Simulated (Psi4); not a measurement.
## Run report: GeH3Cl, optimise calculation

System: GeH3Cl, SMILES [H][Ge]([H])([H])[Cl].
Method: r2SCAN0/6-31G**, RKS (Psi4 1.11).

The run did not end well. The geometry comes from this level: GFN2-xTB.

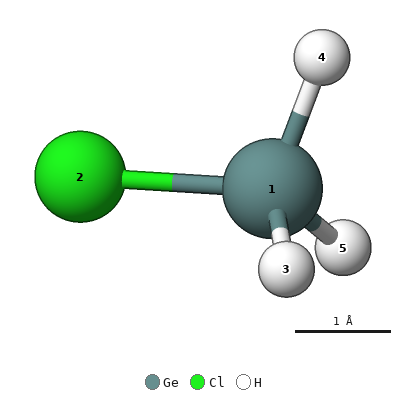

Fig. 1: The input geometry (ball-and-stick view, seen at a tilt; atoms are numbered from 1 in the order of the input). Sticks mark near contacts. Bond lengths as drawn: Cl–Ge 2.09 Å and Ge–H 1.50 Å.

### Input file (input.dat)
```
memory 1600 MB

molecule geom {
  0 1
  Ge
  Cl 1 2.085338
  H 1 1.499904 2 108.92752
  H 1 1.499969 3 110.02512 2 119.26597
  H 1 1.499943 3 109.97274 4 121.37639
  units angstrom
}

set globals {
  basis        6-31G**
  geom_maxiter 60
  maxiter      5
}

energy_value = opt("r2scan0")
```

Run as:
```bash
psi4 -n 1 input.dat output.dat
```

### Log
```
Psi4 1.11 release

gradient() will perform analytic gradient computation.

   => Loading Basis Set <=

    Name: 6-31G**
    Role: ORBITAL
    Keyword: BASIS

         ---------------------------------------------------------
                                   SCF
                              RKS Reference
                        1 Threads,   1525 MiB Core
         ---------------------------------------------------------

  ==> Geometry <==

    Molecular point group: c1
    Full point group: C1

    Geometry (in Angstrom), charge = 0, multiplicity = 1:

       Center              X                  Y                   Z               Mass
    ------------   -----------------  -----------------  -----------------  -----------------
         GE           0.000006451450    -0.000005774748    -0.638450824726    73.921177761000
         CL           0.000006451450    -0.000005774748     1.446887175274    34.968852682000
         H            0.000006451450     1.418797917153    -1.124977384188     1.007825032230
         H           -1.229396877891    -0.709346430683    -1.123538743151     1.007825032230
         H            1.228693382228    -0.708827556220    -1.126025548739     1.007825032230

  Running in c1 symmetry.

  Rotational constants: A =      2.76947  B =      0.15297  C =      0.15296 [cm^-1]
  Rotational constants: A =  83026.48622  B =   4585.77881  C =   4585.63636 [MHz]
  Nuclear repulsion =  181.749024675796562

  Charge       = 0
  Multiplicity = 1
  Electrons    = 52
  Nalpha       = 26
  Nbeta        = 26

  ==> Algorithm <==

  SCF Algorithm Type is DF.
  DIIS enabled.
  MOM disabled.
  Fractional occupation disabled.
  Guess Type is SAD.
  Energy threshold   = 1.00e-08
  Density threshold  = 1.00e-08
  Integral threshold = 1.00e-12

  ==> Primary Basis <==

  Basis Set: 6-31G**
    Blend: 6-31G**
    Number of shells: 29
    Number of basis functions: 69
    Number of Cartesian functions: 69
    Spherical Harmonics?: false
    Max angular momentum: 2

  ==> DFT Potential <==

   => LibXC <=

    Version 7.1.2

   => Composite Functional: R2SCAN0 <=

    R2SCAN0 Hyb-GGA Exchange-Correlation Functional

    Deriv               =              1
    GGA                 =           TRUE
    Meta                =           TRUE

    Exchange Hybrid     =           TRUE
    MP2 Hybrid          =          FALSE

   => Exchange Functionals <=

    0.7500   Re-regularized SCAN exchange by Furness et al

   => Exact (HF) Exchange <=

    0.2500               HF

   => Correlation Functionals <=

    1.0000   Re-regularized SCAN correlation by Furness et al

   => LibXC Density Thresholds  <==

    XC_HYB_MGGA_XC_R2SCAN0:  1.00E-15

   => Molecular Quadrature <=

    Radial Scheme          =       TREUTLER
    Pruning Scheme         =           NONE
    Nuclear Scheme         =       TREUTLER

    Blocking Scheme        =         OCTREE
    BS radius alpha        =              1
    Pruning alpha          =              1
    Radial Points          =             75
    Spherical Points       =            302
    Total Points           =         108510
    Total Blocks           =            867
    Max Points             =            256
    Max Functions          =             68
    Weights Tolerance      =       1.00E-15

   => Loading Basis Set <=

    Name: (6-31G** AUX)
    Role: JKFIT
    Keyword: DF_BASIS_SCF

  ==> Integral Setup <==

  DFHelper Memory: AOs need 0.017 GiB; user supplied 0.688 GiB.
  SCF_SUBTYPE=INCORE selected. In-core MEM_DF algorithm will be used.
  Using in-core AOs.

  ==> MemDFJK: Density-Fitted J/K Matrices <==

    J tasked:                   Yes
    K tasked:                   Yes
    wK tasked:                   No
    Memory [MiB]:               704
    Algorithm:                 Core
    Schwarz Cutoff:           1E-12
    Mask sparsity (%):       1.5543
    Fitting Condition:        1E-10

   => Auxiliary Basis Set <=

  Basis Set: (6-31G** AUX)
    Blend: CC-PVDZ-JKFIT
    Number of shells: 110
    Number of basis functions: 414
    Number of Cartesian functions: 414
    Spherical Harmonics?: false
    Max angular momentum: 3

  Cached 100.0% of DFT collocation blocks in 0.430 [GiB].

  Minimum eigenvalue in the overlap matrix is 6.0830704646E-04.
  Reciprocal condition number of the overlap matrix is 9.9259988166E-05.
    Using symmetric orthogonalization.

  ==> Pre-Iterations <==

  SCF Guess: Superposition of Atomic Densities via on-the-fly atomic UHF (no occupation information).

   -------------------------
    Irrep   Nso     Nmo
   -------------------------
     A         69      69
   -------------------------
    Total      69      69
   -------------------------

  ==> Iterations <==

                           Total Energy        Delta E     RMS |[F,P]|

   @DF-RKS iter SAD: -2535.35433770707550   -2.53535e+03   0.00000e+00
   @DF-RKS iter   1: -2537.05307010832576   -1.69873e+00   4.12315e-02 DIIS/ADIIS
   @DF-RKS iter   2: -2534.46453189621434    2.58854e+00   7.52417e-02 DIIS/ADIIS
   @DF-RKS iter   3: -2538.48881272615017   -4.02428e+00   7.91026e-03 DIIS/ADIIS
   @DF-RKS iter   4: -2538.53623814299181   -4.74254e-02   3.18980e-04 DIIS/ADIIS
   @DF-RKS iter   5: -2538.53633717837965   -9.90354e-05   7.52243e-05 DIIS

PsiException: Could not converge SCF iterations in 5 iterations.

  Failed to converge.

psi4.driver.p4util.exceptions.SCFConvergenceError: Could not converge SCF iterations in 5 iterations.

Printing out the relevant lines from the Psithon --> Python processed input file:
    ""","geom")
    core.IO.set_default_namespace("geom")
    core.set_global_option("BASIS", "6-31G**")
    core.set_global_option("GEOM_MAXITER", 60)
    core.set_global_option("MAXITER", 5)
--> energy_value = opt("r2scan0")

!-----------------------------------------------------!
!                                                     !
!  Could not converge SCF iterations in 5 iterations. !
!                                                     !
!-----------------------------------------------------!

    Psi4 run time: 0:00:04.24
```

### What the run reported

| quantity | value |
| --- | --- |
| outcome | not converged |
| hardware | 1 thread of Intel Xeon @ 2.90GHz (Ice Lake), 16 GiB of memory available, shared host |
| wall time | 5.4 s |
| peak memory | 0.68 GiB |

Some settings of this run were drawn to be unusual or wrong (maxiter set to 5). The run did not converge: “Could not converge SCF iterations in 5 iterations.” Its last values are not results.
